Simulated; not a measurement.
**Dielectric response of SrO (110) films**

Wanted: ε of rocksalt SrO (110) by finite fields on slabs, and the band edges against the vacuum where run.

Program: an electronic-structure code. Level of theory: plane-wave DFT, LDA, built-in PAW. Results are calculated unless marked as measured.

### Step 1. Starting point

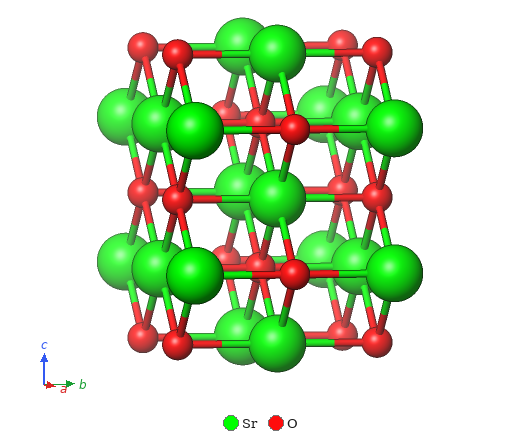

The starting structure, seen from the side, with the c axis up (strontium green, oxygen red). 2×1×1 cells are drawn. Some periodic images of atoms are drawn too.

The cell holds 10 atoms: 5 Sr and 5 O. Its edges and angles: a = 3.649 Å, b = 5.160 Å, c = 25.297 Å, α = 90.0°, β = 90.0°, γ = 90.0°. It derives from SrO (rocksalt SrO). Vacuum lies along c.

### Step 2. Relaxing the film, 10 atoms, units 5

The structure is relaxed first, because levels and dipoles at a surface follow the positions of the outer atoms.

input.yaml

```yaml
crystal:
  lattice:
    - [3.64867099, 0.0, 0.0]
    - [0.0, 5.16, 0.0]
    - [0.0, 0.0, 25.2973419818]
  atoms:
    - { symbol: Sr, position: [0.5, 0.5, 0.3557686023] }
    - { symbol: O, position: [0.5, 0.0, 0.3557686023] }
    - { symbol: Sr, position: [0.0, 0.0, 0.4278843012] }
    - { symbol: O, position: [0.0, 0.5, 0.4278843012] }
    - { symbol: Sr, position: [0.5, 0.5, 0.5] }
    - { symbol: O, position: [0.5, 0.0, 0.5] }
    - { symbol: Sr, position: [0.0, 0.0, 0.5721156988] }
    - { symbol: O, position: [0.0, 0.5, 0.5721156988] }
    - { symbol: Sr, position: [0.5, 0.5, 0.6442313977] }
    - { symbol: O, position: [0.5, 0.0, 0.6442313977] }
kpoints:
  mp_grid: { grid: [8, 6, 1] }
hamiltonian:
  xc: lda
scf:
  occupations: { method: fixed }
  convergence: { dr2_threshold: 1.0e-09 }
efield:
  axis: 3
  dipole_correction: true
  ramp_position: 0.97
  ramp_width: 0.06
relax:
  f_tol: 0.003
  max_steps: 100
output:
  write_potential: true
  write_density: true
  volumetric_format: npy
```

Launch:

```bash
> dft run input.yaml --threads 4 --pin off --max-ram 8192MiB --backend cpu --events-out ev --progress --plain --runs-dir out
```

Numbers of over 12 decimals in the logs are rounded to 6 here.

The program printed:

```text
Engine: dft, aarch64-unknown-linux-gnu
Pseudopotentials: kind: paw
Pseudopotential: Sr, paw, valence charge 10, recommended cutoff 420 eV (normal), Sr.paw
Pseudopotential: O, paw, valence charge 6, recommended cutoff 420 eV (normal), O.paw
Functional definition: SPW92
  exchange = slater_x
  correlation = pw_c
Crystal: 10 atoms, lattice volume = 476.277 Å³
Basis set: ecut = 420 eV, 9317 PW (Γ)
Bands: 50, of which v1, the nominal top of the filled ones, is band 40 counted from 1 (39 counted from 0)
Symmetry: 4 space group operations
k-points: 20 of 48
Non-local potential: Sr, projectors of the file, l = 0: 3, l = 1: 2, l = 2: 2
Non-local potential: O, projectors of the file, l = 0: 2, l = 1: 2, l = 2: 1
PAW form: soft (Blöchl's): semilocal exchange-correlation on the pseudo side does not see the compensation charge
PAW frozen core: Sr, regenerated for the run's functional, and the local potential with it (the file was generated under x = pbe(κ = 0.804, μ = 0.219515), c = pbe(β = 0.066725))
PAW frozen core: O, regenerated for the run's functional, and the local potential with it (the file was generated under x = pbe(κ = 0.804, μ = 0.219515), c = pbe(β = 0.066725))
PAW one-centre angular grid: Sr, 110 points (default); XC on 64 Gauss nodes
PAW one-centre angular grid: O, 110 points (default); XC on 64 Gauss nodes
Initial density: superposition of atomic densities (neutral atoms: chi_scale 0, normalization atom), corrected by the library's trained network
Initial wavefunctions: pseudopotential atomic-orbital guess
Functional: x = slater, c = lda
SCF iter   1: F=—  HF=-20010.208157 eV  |F-HF|=—  |Δ(HF+E_count)|=         —  Δρ=9.14e-3  dr2=4.33e-1  ethr=1.77e-3  p=0.000 e·Å  D=5.37e-14 V/Å  ΔV_dip=-0.00 eV  dr2_dipole=1.46e-9  V_vac-E_F(+/−)=3.32/3.32 eV  ⟨swp⟩=6.7  Hψ=4948  notcnv=0  defer=164
efield: sawtooth ramp at fractional position 0.9700 (set: `efield.ramp_position`, or a place that a band, a saddle search or an elastic batch's reference lends), width 0.0600; the density the first Hamiltonian is built on has a dipole p = 0.000 e·Å; the dipole correction subtracts the counter field D = 5.37e-14 V/Å, which shifts the + side's vacuum level by -0.00 eV against the − side's; the planar-averaged density in the ramp window peaks in size at 4.5e-6 e/Å³
preconditioner: auto → Resta (q_TF=auto, 2.027 Å⁻¹)  ε∞=2.1  [insulator: Δε(μ)=1.254 eV  Ē_g=13.567 eV  n_scr=60 (ndim 8)  ℏωp=14.2 eV  f_vac=0.586  ε∞_Penn≈2.1  vacuum switching on, ρ_ref=1.3e-2 e/Å³]
SCF iter   2: F=—  HF=-20010.164243 eV  |F-HF|=—  |Δ(HF+E_count)|=   4.39e-2  Δρ=7.06e-3  dr2=1.85e-1  ethr=5.41e-4  p=0.000 e·Å  D=7.40e-6 V/Å  ΔV_dip=-0.00 eV  dr2_dipole=7.18e-10  V_vac-E_F(+/−)=3.74/3.74 eV  ⟨swp⟩=3.0  Hψ=1851  notcnv=0  defer=161
density mixer auto → msr1: gapped (density of states about μ 0.09 of a free-electron gas's, 60 screened modes)
SCF iter   3: F=—  HF=-20010.123434 eV  |F-HF|=—  |Δ(HF+E_count)|=   4.08e-2  Δρ=1.30e-3  dr2=4.19e-3  ethr=2.32e-4  p=0.000 e·Å  D=4.23e-6 V/Å  ΔV_dip=-0.00 eV  dr2_dipole=2.27e-10  V_vac-E_F(+/−)=3.53/3.53 eV  ⟨swp⟩=2.5  Hψ=1334  notcnv=0  defer=159
SCF iter   4: F=—  HF=-20010.123725 eV  |F-HF|=—  |Δ(HF+E_count)|=   2.91e-4  Δρ=9.89e-4  dr2=4.91e-3  ethr=5.24e-6  p=-0.000 e·Å  D=-2.97e-6 V/Å  ΔV_dip=0.00 eV  dr2_dipole=4.21e-11  V_vac-E_F(+/−)=3.53/3.53 eV  ⟨swp⟩=3.5  Hψ=1745  notcnv=0  defer=160
SCF iter   5: F=—  HF=-20010.122835 eV  |F-HF|=—  |Δ(HF+E_count)|=   8.90e-4  Δρ=9.08e-5  dr2=6.23e-5  ethr=5.24e-6  p=-0.000 e·Å  D=-2.89e-6 V/Å  ΔV_dip=0.00 eV  dr2_dipole=2.41e-10  V_vac-E_F(+/−)=3.49/3.49 eV  ⟨swp⟩=2.5  Hψ=1335  notcnv=0  defer=160
SCF iter   6: F=—  HF=-20010.122822 eV  |F-HF|=—  |Δ(HF+E_count)|=   1.36e-5  Δρ=3.37e-5  dr2=4.07e-6  ethr=7.78e-8  p=-0.000 e·Å  D=-2.11e-7 V/Å  ΔV_dip=0.00 eV  dr2_dipole=4.03e-12  V_vac-E_F(+/−)=3.50/3.50 eV  ⟨swp⟩=2.1  Hψ=1441  notcnv=0  defer=160
SCF iter   7: F=—  HF=-20010.122588 eV  |F-HF|=—  |Δ(HF+E_count)|=   2.34e-4  Δρ=2.64e-5  dr2=3.01e-6  ethr=5.09e-9  p=0.000 e·Å  D=1.76e-7 V/Å  ΔV_dip=-0.00 eV  dr2_dipole=3.76e-13  V_vac-E_F(+/−)=3.50/3.50 eV  ⟨swp⟩=2.0  Hψ=1691  notcnv=0  defer=152
SCF iter   8: F=—  HF=-20010.122588 eV  |F-HF|=—  |Δ(HF+E_count)|=   3.25e-7  Δρ=9.46e-6  dr2=3.20e-7  ethr=3.76e-9  p=0.000 e·Å  D=2.66e-7 V/Å  ΔV_dip=-0.00 eV  dr2_dipole=1.04e-12  V_vac-E_F(+/−)=3.50/3.50 eV  ⟨swp⟩=2.0  Hψ=1557  notcnv=0  defer=152
SCF iter   9: F=—  HF=-20010.122588 eV  |F-HF|=—  |Δ(HF+E_count)|=   4.52e-9  Δρ=2.00e-6  dr2=1.46e-8  ethr=4.00e-10  p=0.000 e·Å  D=2.61e-8 V/Å  ΔV_dip=-0.00 eV  dr2_dipole=3.26e-14  V_vac-E_F(+/−)=3.50/3.50 eV  ⟨swp⟩=2.0  Hψ=1220  notcnv=0  defer=152
SCF iter  10: F=-20010.122588 eV  HF=-20010.122588 eV  |F-HF|=7.64e-11  |Δ(HF+E_count)|=   2.27e-9  Δρ=3.18e-7  dr2=4.12e-10  ethr=1.25e-12  p=0.000 e·Å  D=8.19e-8 V/Å  ΔV_dip=-0.00 eV  dr2_dipole=5.49e-13  V_vac-E_F(+/−)=3.50/3.50 eV  ⟨swp⟩=8.3  Hψ=7496  notcnv=0
SCF 1 converged in 10 iterations: F = -20010.122588 eV  dr2 = 4.12e-10
  greatest PAW one-centre occupation: 0.987 electrons in one spin orbital (limit 2), on the Sr atom at site 2 (counted from 0), in its partial waves of l = 0
relax step   1: F+E_penalty+E_count = -20010.12258782 eV  Δ(F+E_penalty+E_count) = +0.000e0 eV  max|allowed force component| = 1.160e0 eV/Å  Δτ_max = 0.0000 Å  (10 SCF iters, accepted)
Initial density: handed on by an earlier stage of this run
Initial wavefunctions: those handed on with the density
iter 1 solved again at ethr=1.09e-3 eV; its pass at ethr=3.10e-3 eV (dr2=8.73e-1 eV) is discarded
SCF iter   1: F=—  HF=-20010.964743 eV  |F-HF|=—  |Δ(HF+E_count)|=         —  Δρ=8.99e-3  dr2=8.69e-1  ethr=1.09e-3  p=0.000 e·Å  D=8.19e-8 V/Å  ΔV_dip=-0.00 eV  dr2_dipole=2.58e-12  V_vac-E_F(+/−)=3.93/3.93 eV  ⟨swp⟩=1.1  Hψ=4577  notcnv=0  defer=140
efield: sawtooth ramp at fractional position 0.9700 (set: `efield.ramp_position`, or a place that a band, a saddle search or an elastic batch's reference lends), width 0.0600; the density the first Hamiltonian is built on has a dipole p = 0.000 e·Å; the dipole correction subtracts the counter field D = 8.19e-8 V/Å, which shifts the + side's vacuum level by -0.00 eV against the − side's; the planar-averaged density in the ramp window peaks in size at 5.7e-7 e/Å³
preconditioner: auto → Resta (q_TF=auto, 2.027 Å⁻¹)  ε∞=2.1  [insulator: Δε(μ)=2.304 eV  Ē_g=13.869 eV  n_scr=60 (ndim 8)  ℏωp=14.2 eV  f_vac=0.597  ε∞_Penn≈2.1  vacuum switching on, ρ_ref=1.4e-2 e/Å³]
[...]
efield: sawtooth ramp at fractional position 0.9700 (set: `efield.ramp_position`, or a place that a band, a saddle search or an elastic batch's reference lends), width 0.0600; the density the first Hamiltonian is built on has a dipole p = -0.000 e·Å; the dipole correction subtracts the counter field D = -1.27e-7 V/Å, which shifts the + side's vacuum level by +0.00 eV against the − side's; the planar-averaged density in the ramp window peaks in size at 1.7e-6 e/Å³
preconditioner: auto → Resta (q_TF=auto, 2.027 Å⁻¹)  ε∞=2.1  [insulator: Δε(μ)=1.656 eV  Ē_g=13.381 eV  n_scr=60 (ndim 8)  ℏωp=14.2 eV  f_vac=0.605  ε∞_Penn≈2.1  vacuum switching on, ρ_ref=1.3e-2 e/Å³]
SCF iter   2: F=—  HF=-20010.740637 eV  |F-HF|=—  |Δ(HF+E_count)|=   1.23e-3  Δρ=3.40e-4  dr2=6.18e-4  ethr=7.03e-6  p=0.000 e·Å  D=1.51e-6 V/Å  ΔV_dip=-0.00 eV  dr2_dipole=2.31e-11  V_vac-E_F(+/−)=3.35/3.35 eV  ⟨swp⟩=3.0  Hψ=1525  notcnv=0  defer=160  κ⁻¹=1.0e0(r=1)
density mixer auto → broyden: gapped, where msr1 would fit the directions that read negative (density of states about μ 0.09 of a free-electron gas's, 60 screened modes)
SCF iter   3: F=—  HF=-20010.740544 eV  |F-HF|=—  |Δ(HF+E_count)|=   9.36e-5  Δρ=2.21e-4  dr2=2.44e-4  ethr=7.73e-7  p=0.000 e·Å  D=4.08e-7 V/Å  ΔV_dip=-0.00 eV  dr2_dipole=6.41e-12  V_vac-E_F(+/−)=3.37/3.37 eV  ⟨swp⟩=2.0  Hψ=1440  notcnv=0  defer=160  κ⁻¹=1.7e-1(r=2)
SCF iter   4: F=—  HF=-20010.740508 eV  |F-HF|=—  |Δ(HF+E_count)|=   3.58e-5  Δρ=6.82e-5  dr2=2.23e-5  ethr=3.05e-7  p=-0.000 e·Å  D=-8.47e-8 V/Å  ΔV_dip=0.00 eV  dr2_dipole=1.29e-16  V_vac-E_F(+/−)=3.37/3.37 eV  ⟨swp⟩=2.0  Hψ=1322  notcnv=0  defer=157  κ⁻¹=9.4e-3(r=3)
SCF iter   5: F=—  HF=-20010.740510 eV  |F-HF|=—  |Δ(HF+E_count)|=   2.41e-6  Δρ=2.69e-5  dr2=2.87e-6  ethr=2.79e-8  p=-0.000 e·Å  D=-2.08e-7 V/Å  ΔV_dip=0.00 eV  dr2_dipole=2.73e-13  V_vac-E_F(+/−)=3.38/3.38 eV  ⟨swp⟩=2.0  Hψ=1573  notcnv=0  defer=147  κ⁻¹=1.7e-3(r=4)
SCF iter   6: F=—  HF=-20010.740270 eV  |F-HF|=—  |Δ(HF+E_count)|=   2.40e-4  Δρ=1.17e-5  dr2=5.19e-7  ethr=3.59e-9  p=-0.000 e·Å  D=-1.12e-7 V/Å  ΔV_dip=0.00 eV  dr2_dipole=4.80e-14  V_vac-E_F(+/−)=3.38/3.38 eV  ⟨swp⟩=2.0  Hψ=1255  notcnv=0  defer=119  κ⁻¹=1.0e-4(r=5)
SCF iter   7: F=—  HF=-20010.740270 eV  |F-HF|=—  |Δ(HF+E_count)|=   3.04e-7  Δρ=2.61e-6  dr2=2.70e-8  ethr=6.49e-10  p=-0.000 e·Å  D=-1.31e-8 V/Å  ΔV_dip=0.00 eV  dr2_dipole=4.09e-14  V_vac-E_F(+/−)=3.38/3.38 eV  ⟨swp⟩=2.0  Hψ=1582  notcnv=0  defer=120  κ⁻¹=6.5e-6(r=6)
SCF iter   8: F=—  HF=-20010.740270 eV  |F-HF|=—  |Δ(HF+E_count)|=   7.97e-9  Δρ=1.20e-6  dr2=7.00e-9  ethr=3.38e-11  p=-0.000 e·Å  D=-5.31e-8 V/Å  ΔV_dip=0.00 eV  dr2_dipole=2.21e-14  V_vac-E_F(+/−)=3.38/3.38 eV  ⟨swp⟩=2.0  Hψ=1632  notcnv=0  defer=120  κ⁻¹=2.3e-6(r=7)
SCF iter   9: F=—  HF=-20010.740270 eV  |F-HF|=—  |Δ(HF+E_count)|=   3.20e-9  Δρ=5.29e-7  dr2=1.32e-9  ethr=8.76e-12  p=-0.000 e·Å  D=-3.28e-8 V/Å  ΔV_dip=0.00 eV  dr2_dipole=1.15e-15  V_vac-E_F(+/−)=3.38/3.38 eV  ⟨swp⟩=2.0  Hψ=1276  notcnv=0  defer=120  κ⁻¹=7.9e-7(r=8)
SCF iter  10: F=-20010.740270 eV  HF=-20010.740270 eV  |F-HF|=1.46e-11  |Δ(HF+E_count)|=  2.07e-10  Δρ=1.44e-7  dr2=7.78e-11  ethr=1.25e-12  p=-0.000 e·Å  D=-2.98e-8 V/Å  ΔV_dip=0.00 eV  dr2_dipole=1.80e-18  V_vac-E_F(+/−)=3.38/3.38 eV  ⟨swp⟩=8.4  Hψ=6374  notcnv=0
SCF 6 converged in 10 iterations: F = -20010.740270 eV  dr2 = 7.78e-11
relax step   6: F+E_penalty+E_count = -20010.74027029 eV  Δ(F+E_penalty+E_count) = -1.100e-3 eV  max|allowed force component| = 1.155e-3 eV/Å  Δτ_max = 0.0126 Å  (10 SCF iters, accepted)
NSCF: frozen V_eff on 20 k-points
the band table was solved once a step of the walk had ended and its energy, with any forces and stress, was formed, with the checks that follow a solve (6186 applications of the Hamiltonian). They found nothing against the state; the energy, forces and stress were not computed again (output.eigenvalues in the input reference)
WARN: The output density's exchange-correlation potential varies sharply where the density is thin. Do not read a vacuum level from v_tot or v_xc, or from such a field of the output density. On a cell that repeats whose density bears no net charge and no dipole along the vacuum's axis use v_es (v_loc + v_h of the components); under efield.dipole_correction with no amplitude use v_es + v_field, which holds any externa [...]
SCF converged after 10 iterations
Stability not checked: this state was not tested for a lower state beside it, because the mixer in use, unlike msr1, does not test its closes by its own steps (another_mixer; see scf.mixing.algorithm and scf.lower_state_search)
Free energy (F): -20010.740270 eV
Harris-Foulkes:  -20010.740270 eV  (|F-HF|=1.46e-11)
Internal energy: -20010.740270 eV  (E = F + TS)
E sigma→0 (E₀):  -20010.740270 eV
Fermi energy:    0.799493 eV
Dipole field:    D = -0.000000 V/Å  (p = -0.000000 e·Å, saw-weighted, corrected)
Work function:   Φ+ = 3.3819 eV   Φ− = 3.3819 eV
Levels:          The Fermi level and band energies are counted from a zero that moves with the ramp; work functions are not
--- Per-component energies (eV) ---
  E_band       = -917.925444
  E_kinetic    = 2105.813919
  E_local      = -61023.044750  (includes V_loc(G=0)·N_el)
  E_nonlocal   = 1280.380810
  E_hartree    = 29200.746991
  E_xc         = -1227.476386
  E_vxc        = -1284.439622  (∫ρ·V_xc dr)
  E_paw        = -13718.891436  (= ΣΔE_a)
  E_vpaw       = -398.142641  (= ΣTr[D̂ρ^β])
  E_aug_tail   = 0.012235  (compensation charges beyond the density's cutoff)
  E_efield     = 0.000000  (sawtooth field / dipole correction)
  E_vefield    = -0.000000  (∫n·V_field dr)
  E_ewald      = 23369.763062
  E_core_change = 1.955285  (= ΣΔE_core)
  E_smearing   = -0.000000  (= −TS)
  E_closure    = -0.000000  (closes the sum)
  Σ components = -20010.740270   (vs F -20010.740270, Δ=0.00e0)
--- Forces (eV/Å), atoms counted from 1 ---
  atom   1  Sr     0.00000000     0.00000000     0.00008693
  atom   2  O      0.00000000     0.00000000     0.00115491
  atom   3  Sr     0.00000000     0.00000000     0.00032803
  atom   4  O      0.00000000     0.00000000     0.00069373
  atom   5  Sr     0.00000000     0.00000000     0.00000033
  atom   6  O      0.00000000    -0.00000000    -0.00000157
  atom   7  Sr     0.00000000    -0.00000000    -0.00032860
  atom   8  O      0.00000000    -0.00000000    -0.00069384
  atom   9  Sr     0.00000000    -0.00000000    -0.00008619
  atom  10  O      0.00000000    -0.00000000    -0.00115385
  max |Σ_I F_I| component: 1.21e-7 eV/Å
--- Band table (eV; the first three rows and the last of 20) ---
  k-point 0: bands = [... 36 lower, 0.3596, 0.4598, 0.4850, 0.7995, 2.4787, 2.7146, 3.4267, 4.1616, ... 6 higher]
  k-point 1: bands = [... 36 lower, 0.0283, 0.4297, 0.4823, 0.7691, 2.6476, 2.8371, 3.5120, 4.3239, ... 6 higher]
  k-point 2: bands = [... 36 lower, -0.1964, 0.3714, 0.4331, 0.7113, 2.9792, 3.1206, 3.6898, 4.7351, ... 6 higher]
  k-point 19: bands = [... 36 lower, -0.0260, 0.2718, 0.4025, 0.4363, 4.4281, 4.4351, 5.5214, 5.6805, ... 6 higher]
--- Relaxed structure (6 steps of the walk, 4 accepted, 0 SCFs on fresh bases) ---
  F+E_penalty+E_count = -20010.74027029 eV   max|allowed force component| = 1.155e-3 eV/Å
  atoms:
    - { symbol: Sr, position: [0.5, 0.500000, 0.364132] }
    - { symbol: O, position: [0.5, 3.2524609718463678e-18, 0.367720] }
    - { symbol: Sr, position: [0.0, 0, 0.427833] }
    - { symbol: O, position: [0.0, 0.500000, 0.426259] }
    - { symbol: Sr, position: [0.5, 0.500000, 0.500000] }
    - { symbol: O, position: [0.5, 0, 0.500000] }
    - { symbol: Sr, position: [0.0, 0, 0.572167] }
    - { symbol: O, position: [0.0, 0.500000, 0.573741] }
    - { symbol: Sr, position: [0.5, 0.500000, 0.635868] }
    - { symbol: O, position: [0.5, -3.2524617086570884e-18, 0.632280] }
```

The job ended after 60 s (4 threads of Arm Neoverse V2, shared host; peak memory 0.95 GiB; 3.9 min of CPU time).

Relaxation path:

| step | energy less that of the first step (eV) | largest force component (eV/Å) |
| --- | --- | --- |
| 1 | 0.0000 | 1.1604 |
| 2 | -0.5542 | 0.3513 |
| 3 | -0.5315 | 0.7439 |
| 4 | -0.6166 | 0.0768 |
| 5 | -0.6140 | 0.1572 |
| 6 | -0.6177 | 0.0012 |

Relaxation steps 3, 5 were tried and not accepted.

The run keeps the 4 symmetry operations that it works with, so distortions that break them were not tested.

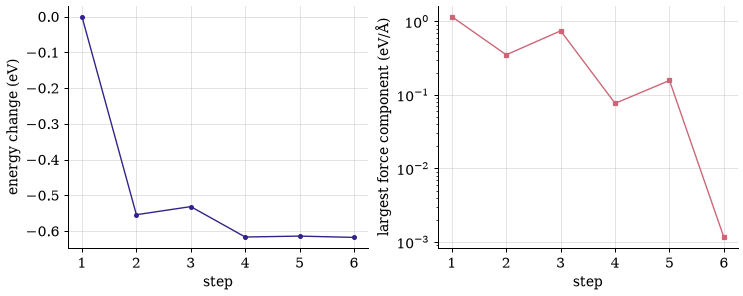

Energy and largest force along the relaxation.

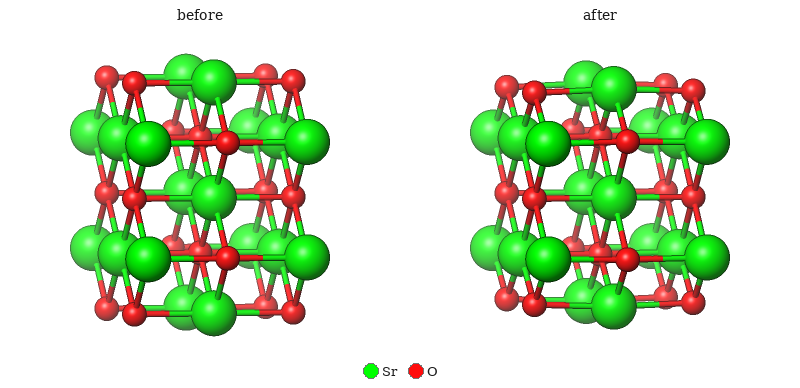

Before and after, at one scale.

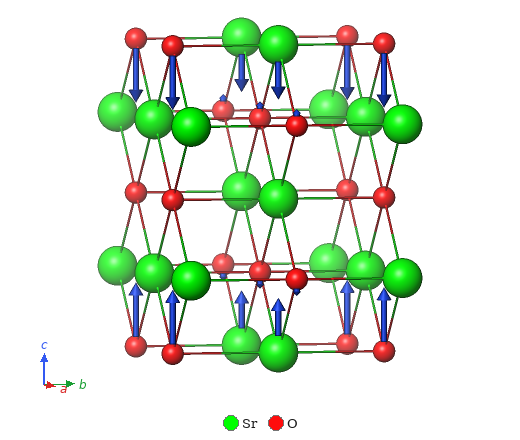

Displacements in the relaxation, exaggerated; the longest in the cell stands for 0.30 Å. 2×1×1 cells are drawn. Some periodic images of atoms are drawn too.

The atoms that moved most (Å):

| atom | dx | dy | dz | length |
| --- | --- | --- | --- | --- |
| O10 | 0.000 | 0.000 | -0.302 | 0.302 |
| O2 | 0.000 | 0.000 | 0.302 | 0.302 |
| Sr9 | 0.000 | 0.000 | -0.212 | 0.212 |
| Sr1 | 0.000 | 0.000 | 0.212 | 0.212 |
| O4 | 0.000 | 0.000 | -0.041 | 0.041 |
| O8 | 0.000 | 0.000 | 0.041 | 0.041 |

The relaxed structure:

```cif
data_structure
_symmetry_space_group_name_H-M 'P 1'
_symmetry_Int_Tables_number 1
_cell_length_a 3.6487
_cell_length_b 5.1600
_cell_length_c 25.2973
_cell_angle_alpha 90.000
_cell_angle_beta 90.000
_cell_angle_gamma 90.000
_cell_volume 476.28
loop_
_atom_site_label
_atom_site_type_symbol
_atom_site_fract_x
_atom_site_fract_y
_atom_site_fract_z
_atom_site_occupancy
Sr1 Sr 0.50000 0.50000 0.36413 1
O2 O 0.50000 0.00000 0.36772 1
Sr3 Sr 0.00000 0.00000 0.42783 1
O4 O 0.00000 0.50000 0.42626 1
Sr5 Sr 0.50000 0.50000 0.50000 1
O6 O 0.50000 0.00000 0.50000 1
Sr7 Sr 0.00000 0.00000 0.57217 1
O8 O 0.00000 0.50000 0.57374 1
Sr9 Sr 0.50000 0.50000 0.63587 1
O10 O 0.50000 0.00000 0.63228 1
```

Numbers from this step:

- gap on the k-mesh: 1.679 eV
- dipole along the normal: -7.54e-8 e·Å
- ionisation energy, upper face: 3.382 eV
- electron affinity, upper face: 1.703 eV

Running mean over 1.824 Å of the planar mean; the ramp of the sawtooth is left out. The electron's electrostatic potential energy less the highest filled level by z:

| z (Å) | electron's electrostatic potential energy less the highest filled level (eV) |
| --- | --- |
| 4 | 3.38 |
| 5 | 3.38 |
| 6 | 3.37 |
| 7 | 3.24 |
| 8 | 1.09 |
| 9 | -5.53 |
| 10 | -7.97 |
| 11 | -6.18 |
| 12 | -6.07 |
| 13 | -6.13 |
| 14 | -6.06 |
| 15 | -7.62 |
| 16 | -6.22 |
| 17 | -1.19 |
| 18 | 3.08 |
| 19 | 3.35 |
| 20 | 3.38 |
| 21 | 3.38 |
| 22 | 3.38 |

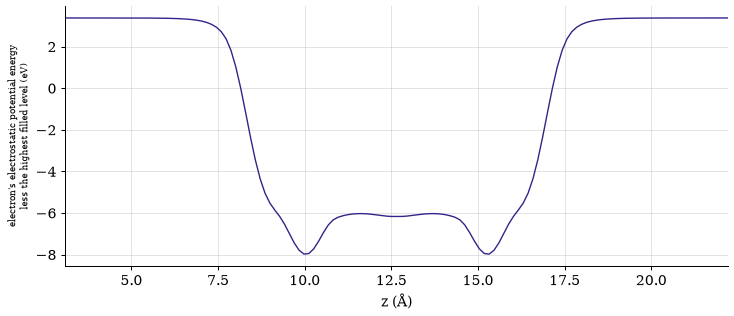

Electron's electrostatic potential energy less the highest filled level against z.

The relaxation took 6 steps and lowered the energy by 0.62 eV; the largest force on the free atoms ends at 0.0012 eV/Å.

The gap is 1.68 eV, with the valence edge 3.38 eV and the conduction edge 1.70 eV under the upper vacuum level.

(Part 1 of 4 ends here.)

[Logs are printed without paths, hosts, clocks, repeated set-up lines and the standing remarks that a program may print on its own settings, such as how far it seeks lower states.]

[Hosts, paths, dates, database ids (printed as entryN), source tags and the programs' standing remarks are cut or masked in the printed files.]

[Maps of the electrostatic potential energy from the program leave out the sawtooth potential of an applied field or a dipole correction, so their vacuum need not be flat; planar profiles and work functions include it.]
